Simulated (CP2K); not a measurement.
# SiH3I (SMILES [SiH3]I) at RI-MP2/ccGRB-D (density fitting, core potential, ngrids 4, wfc cutoff 200 Ry)

Aim: the energy difference between two shapes of SiH3I at RI-MP2/ccGRB-D (density fitting, core potential, ngrids 4, wfc cutoff 200 Ry), from 2 runs. 

Program for the calculation: CP2K 2026.2.

**1. Starting point**

SiH3I: 5 atoms, total charge 0, spin state singlet. SMILES: `[SiH3]I`. The shape is that of a PBE0-D4/def2-TZVP optimisation.

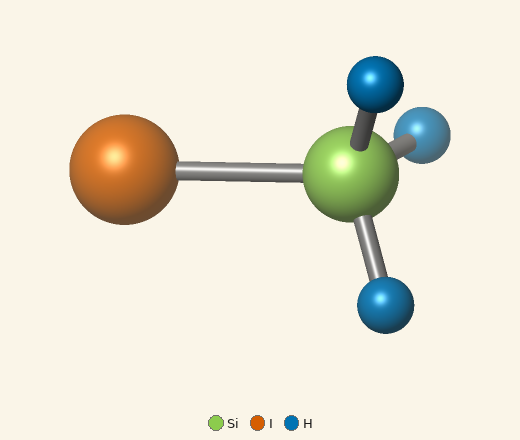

The structure, seen from a chosen angle (silicon green, iodine orange, hydrogen blue).

**2. The energy at RI-MP2/ccGRB-D (density fitting, core potential, ngrids 4, wfc cutoff 200 Ry)**

Input file job.inp:

```
&GLOBAL
 PROJECT_NAME job
 RUN_TYPE ENERGY
 PRINT_LEVEL MEDIUM
&END GLOBAL

&FORCE_EVAL
 METHOD QUICKSTEP
 &DFT
  BASIS_SET_FILE_NAME BASIS_ccGRB_UZH
  POTENTIAL_FILE_NAME POTENTIAL_UZH
  AUTO_BASIS RI_AUX MEDIUM
  &QS
   METHOD GAPW
   EPS_DEFAULT 1.0E-10
  &END QS
  &MGRID
   CUTOFF 250
   REL_CUTOFF 60
   NGRIDS 4
  &END MGRID
  &POISSON
   PERIODIC NONE
   POISSON_SOLVER MULTIPOLE
  &END POISSON
  &SCF
   SCF_GUESS ATOMIC
   EPS_SCF 5.0E-07
   MAX_SCF 100
   ADDED_MOS 10
   &DIAGONALIZATION
    ALGORITHM STANDARD
   &END DIAGONALIZATION
   &MIXING
    METHOD DIRECT_P_MIXING
    ALPHA 0.4
   &END MIXING
  &END SCF
  &XC
   &XC_FUNCTIONAL NONE
   &END XC_FUNCTIONAL
   &HF
    FRACTION 1
    &SCREENING
     EPS_SCHWARZ 1.0E-09
    &END SCREENING
    &MEMORY
     MAX_MEMORY 1050
    &END MEMORY
   &END HF
   &WF_CORRELATION
    &RI_MP2
    &END RI_MP2
    MEMORY 900
    &INTEGRALS
     ERI_METHOD GPW
     &WFC_GPW
      CUTOFF 200
      REL_CUTOFF 35
     &END WFC_GPW
    &END INTEGRALS
   &END WF_CORRELATION
  &END XC
  &PRINT
   &MOMENTS
    PERIODIC F
    REFERENCE COM
    MAX_MOMENT 1
   &END MOMENTS
   &MO ON
    ENERGIES T
    OCCUPATION_NUMBERS T
    NDIGITS 6
    &EACH
     QS_SCF 0
    &END EACH
    ADD_LAST NUMERIC
   &END MO
   &HIRSHFELD OFF
   &END HIRSHFELD
  &END PRINT
 &END DFT
 &SUBSYS
  &CELL
   ABC 10.1 9.4 9.2
   PERIODIC NONE
  &END CELL
  &COORD
   Si     4.502750     4.507450     4.604950
   I      6.576050     3.514850     5.420050
   H      3.523950     4.527150     5.716150
   H      3.997050     3.682450     3.483850
   H      4.791850     5.885150     4.144950
  &END COORD
  &KIND Si
   BASIS_SET ccGRB-D-q4
   POTENTIAL GTH-PBE0-q4
  &END KIND
  &KIND I
   BASIS_SET ccGRB-D-q7
   POTENTIAL GTH-PBE0-q7
  &END KIND
  &KIND H
   BASIS_SET ccGRB-D-q1
   POTENTIAL GTH-PBE0-q1
  &END KIND
 &END SUBSYS
&END FORCE_EVAL
```

Run with:

```
$ OMP_NUM_THREADS=1 cp2k.psmp -i job.inp > job.out 2>&1
```

The program printed:

```text
CP2K| version string:                                       CP2K version 2026.2
[...]
 GLOBAL| Method name                                                        CP2K
[...]
 GLOBAL| Run type                                                         ENERGY
[...]
 DFT| Spin restricted Kohn-Sham (RKS) calculation                            RKS
 DFT| Multiplicity                                                             1
[...]
 DFT| Charge                                                                   0
[...]
 QS| Method:                                                                GAPW
[...]
 QS| Density cutoff [a.u.]:                                                125.0
[...]
 QS| Relative density cutoff [a.u.]:                                        30.0
[...]
                             - Atoms:                                          5
[...]
                             - Spherical basis functions:                     41
[...]
 Number of electrons:                                                         14
[...]
     1 P_Mix/Diag. 0.40E+00    0.5     1.03175902       -16.5566727920 -1.66E+01
[...]
    14 DIIS/Diag.  0.30E-06    0.2     0.00000029       -16.8184222388 -1.90E-12
  *** SCF run converged in    14 steps ***
[...]
  Overlap energy of the core charge distribution:               0.00000004543256
  Self energy of the core charge distribution:                -39.18497551531139
  Core Hamiltonian energy:                                      8.46334639653514
  Hartree energy:                                              17.58999051819854
  Exchange-correlation energy:                                  0.00000000000000
  Hartree-Fock Exchange energy:                                -4.11055908345024
[...]
                     Mulliken Population Analysis
 #  Atom  Element  Kind  Atomic population                           Net charge
       1     Si       1          3.637628                              0.362372
       2     I        2          7.177520                             -0.177520
       3     H        3          1.062369                             -0.062369
       4     H        3          1.061967                             -0.061967
       5     H        3          1.060516                             -0.060516
 # Total charge                             14.000000                  0.000000
[...]
  Dipole moment [Debye]
    X= -0.1452524E+01 Y=  0.7116717E+00 Z= -0.5822750E+00  Total=      1.7191124
[...]
 ENERGY| Total FORCE_EVAL ( QS ) energy [hartree]            -16.963127077484426
[...]
```

It took 28 s on 1 thread of Arm Neoverse V1, shared host; peak memory 0.52 GiB.

**3. The distorted shape**

Input file molecule.inp:

```
&GLOBAL
  PROJECT_NAME molecule
  RUN_TYPE ENERGY
  PRINT_LEVEL MEDIUM
&END GLOBAL

&FORCE_EVAL
  METHOD QUICKSTEP
  &DFT
    BASIS_SET_FILE_NAME BASIS_ccGRB_UZH
    POTENTIAL_FILE_NAME POTENTIAL_UZH
    AUTO_BASIS RI_AUX MEDIUM
    # Quickstep
    &QS
      METHOD GAPW
      EPS_DEFAULT 1.0E-10
    &END QS
    # plane-wave cutoff in Ry
    &MGRID
      CUTOFF 250
      REL_CUTOFF 60
      NGRIDS 4
    &END MGRID
    &POISSON
      PERIODIC NONE
      POISSON_SOLVER MULTIPOLE
    &END POISSON
    # self-consistent field
    &SCF
      SCF_GUESS ATOMIC
      EPS_SCF 5.0E-07
      MAX_SCF 100
      ADDED_MOS 10
      &DIAGONALIZATION
        ALGORITHM STANDARD
      &END DIAGONALIZATION
      &MIXING
        METHOD DIRECT_P_MIXING
        ALPHA 0.4
      &END MIXING
    &END SCF
    &XC
      &XC_FUNCTIONAL NONE
      &END XC_FUNCTIONAL
      &HF
        FRACTION 1
        &SCREENING
          EPS_SCHWARZ 1.0E-09
        &END SCREENING
        &MEMORY
          MAX_MEMORY 1050
        &END MEMORY
      &END HF
      &WF_CORRELATION
        &RI_MP2
        &END RI_MP2
        MEMORY 900
        &INTEGRALS
          ERI_METHOD GPW
          &WFC_GPW
            CUTOFF 200
            REL_CUTOFF 35
          &END WFC_GPW
        &END INTEGRALS
      &END WF_CORRELATION
    &END XC
    # extra output
    &PRINT
      &MOMENTS
        PERIODIC F
        REFERENCE COM
        MAX_MOMENT 1
      &END MOMENTS
      &MO ON
        ENERGIES T
        OCCUPATION_NUMBERS T
        NDIGITS 6
        &EACH
          QS_SCF 0
        &END EACH
        ADD_LAST NUMERIC
      &END MO
      &HIRSHFELD OFF
      &END HIRSHFELD
    &END PRINT
  &END DFT
  &SUBSYS
    # box in angstrom
    &CELL
      ABC 10.1 9.4 9.2
      PERIODIC NONE
    &END CELL
    &COORD
      Si     4.543315     4.506989     4.602857
      I      6.581108     3.512165     5.392845
      H      3.518892     4.523047     5.685318
      H      3.959657     3.660214     3.514682
      H      4.780914     5.887835     4.100535
    &END COORD
    &KIND Si
      BASIS_SET ccGRB-D-q4
      POTENTIAL GTH-PBE0-q4
    &END KIND
    &KIND I
      BASIS_SET ccGRB-D-q7
      POTENTIAL GTH-PBE0-q7
    &END KIND
    &KIND H
      BASIS_SET ccGRB-D-q1
      POTENTIAL GTH-PBE0-q1
    &END KIND
  &END SUBSYS
&END FORCE_EVAL
```

Run with:

```
$ OMP_NUM_THREADS=1 cp2k.psmp molecule.inp > molecule.out
```

The program printed:

```text
CP2K| version string:                                       CP2K version 2026.2
[...]
 GLOBAL| Method name                                                        CP2K
[...]
 GLOBAL| Run type                                                         ENERGY
[...]
 DFT| Spin restricted Kohn-Sham (RKS) calculation                            RKS
 DFT| Multiplicity                                                             1
[...]
 DFT| Charge                                                                   0
[...]
 QS| Method:                                                                GAPW
[...]
 QS| Density cutoff [a.u.]:                                                125.0
[...]
 QS| Relative density cutoff [a.u.]:                                        30.0
[...]
                             - Atoms:                                          5
[...]
                             - Spherical basis functions:                     41
[...]
 Number of electrons:                                                         14
[...]
     1 P_Mix/Diag. 0.40E+00    0.5     1.02786812       -16.5691820252 -1.66E+01
[...]
    14 DIIS/Diag.  0.35E-06    0.2     0.00000032       -16.8163060931 -2.05E-12
  *** SCF run converged in    14 steps ***
[...]
  Overlap energy of the core charge distribution:               0.00000003585950
  Self energy of the core charge distribution:                -39.18497551531139
  Core Hamiltonian energy:                                      8.46686710272565
  Hartree energy:                                              17.58686345622696
  Exchange-correlation energy:                                  0.00000000000000
  Hartree-Fock Exchange energy:                                -4.10907265103725
[...]
                     Mulliken Population Analysis
 #  Atom  Element  Kind  Atomic population                           Net charge
       1     Si       1          3.665625                              0.334375
       2     I        2          7.140346                             -0.140346
       3     H        3          1.065126                             -0.065126
       4     H        3          1.066286                             -0.066286
       5     H        3          1.062617                             -0.062617
 # Total charge                             14.000000                  0.000000
[...]
  Dipole moment [Debye]
    X= -0.1052141E+01 Y=  0.6474365E+00 Z= -0.4414030E+00  Total=      1.3118731
[...]
 ENERGY| Total FORCE_EVAL ( QS ) energy [hartree]            -16.961538655465052
[...]
```

It took 28 s on 1 thread of Arm Neoverse V1, shared host; peak memory 0.52 GiB.

**4. Outcome**

At RI-MP2/ccGRB-D (density fitting, core potential, ngrids 4, wfc cutoff 200 Ry):

```
                                                                quantity         value
                                               first shape: total energy  -16.96313 Eh
    first shape: dipole moment (of the density that the program reports)        1.72 D
                        first shape: HOMO energy (Hartree–Fock orbitals)     -10.07 eV
                        first shape: LUMO energy (Hartree–Fock orbitals)       2.84 eV
                      first shape: HOMO–LUMO gap (Hartree–Fock orbitals)      12.90 eV
                                         first shape: correlation energy    -144.7 mEh
                                           distorted shape: total energy  -16.96154 Eh
distorted shape: dipole moment (of the density that the program reports)        1.31 D
                    distorted shape: HOMO energy (Hartree–Fock orbitals)     -10.17 eV
                    distorted shape: LUMO energy (Hartree–Fock orbitals)       2.94 eV
                  distorted shape: HOMO–LUMO gap (Hartree–Fock orbitals)      13.12 eV
                                     distorted shape: correlation energy    -145.2 mEh
                                  energy change with the atoms displaced      0.043 eV
```

In words: With the atoms displaced the energy rises by 0.04 eV (1.0 kcal/mol). The first shape isn't relaxed at this level, so the change isn't measured from a minimum.
